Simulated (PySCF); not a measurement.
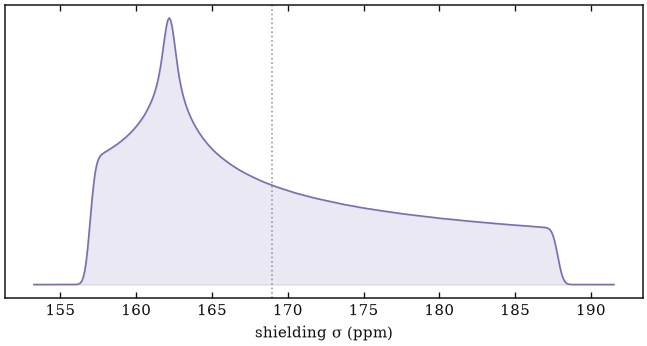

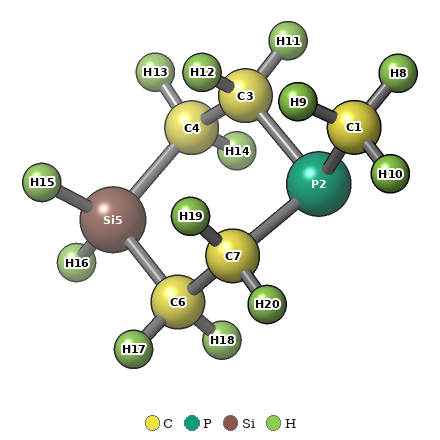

Static powder pattern (¹³C) from GIAO shielding tensors of C₅H₁₃PSi, SMILES CP1CC[SiH2]CC1, PBE0/pcSseg-1 with PySCF, at a GFN2-xTB geometry (no frequency check); absolute shielding, one fixed geometry of the isolated molecule without any motion, no dipolar terms. The dotted line is the isotropic value; skew is 3(σiso − σ22)/span.

The pattern belongs to C1. Give the principal values, span and skew.

C1: σ11, σ22, σ33 = 157, 162, 188 ppm, isotropic 169, span 31 ppm, skew 0.66.

Known limits of this run: the tight-binding geometry is rougher than a DFT one and adds to the error; one conformer of a flexible molecule.

Timing: the PBE0/pcSseg-1 NMR shielding run behind this (20 atoms in its input) took 29 s on one thread of Arm Neoverse V2, with a peak memory of 0.95 GiB. The host was shared with other jobs.
